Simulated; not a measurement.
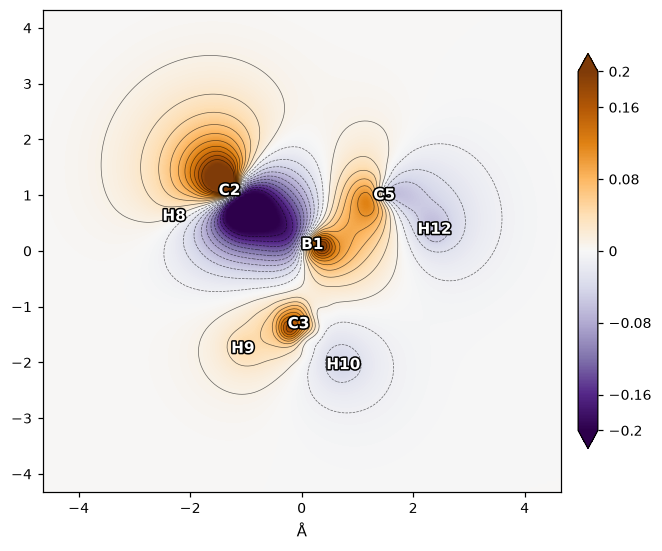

Figure 1: C3H9B. The HOMO on the plane of atoms B1, C3 and H9 (values in Å⁻³ᐟ²; the overall sign is arbitrary).

A transition-state structure; geometry: PBE0-D4/def2-TZVP.

Method: RKS PBE0-D4/def2-TZVPP.

The calculation's input:

```
crystal:
  periodic: [false, false, false]
  atoms:
    - {symbol: B, position_ang: [-0.319976, 0.007140, -0.116208]}
    - {symbol: C, position_ang: [1.068883, 0.626184, 0.802456]}
    - {symbol: C, position_ang: [-1.572534, 0.138146, 0.584302]}
    - {symbol: H, position_ang: [0.037769, -0.226180, 1.100239]}
    - {symbol: C, position_ang: [0.122673, -0.707829, -1.441038]}
    - {symbol: H, position_ang: [1.925244, -0.046064, 0.797545]}
    - {symbol: H, position_ang: [1.255234, 1.431590, 0.088617]}
    - {symbol: H, position_ang: [0.951916, 1.090579, 1.784296]}
    - {symbol: H, position_ang: [-1.678864, 0.641185, 1.542411]}
    - {symbol: H, position_ang: [-2.500499, -0.291352, 0.212566]}
    - {symbol: H, position_ang: [0.641463, -0.019772, -2.117745]}
    - {symbol: H, position_ang: [-0.741150, -1.103804, -1.979618]}
    - {symbol: H, position_ang: [0.810041, -1.539823, -1.257723]}
basis:
  gaussian: {orbitals: def2-TZVPP}
hamiltonian: {xc: pbe0, dispersion: d4}
output: {orbitals: {seedname: orbitals}}
```

Run with:

```sh
dft run in.yaml --threads 4 --pin off --events-out ev --progress --plain --max-ram 9574MiB
```

**What is the character of this orbital?**

Its weight (Hirshfeld) is mainly on C3 (about 45 %), B1 (about 25 %), C2 (about 10 %) and H4 (about 5 %). Its energy is −6.35 eV.

A run of the PBE0-D4/def2-TZVPP calculation behind this (13 atoms in its input) took 2.4 s of wall time on 4 threads of Arm Neoverse V1. The host was shared, and the program was a development build.
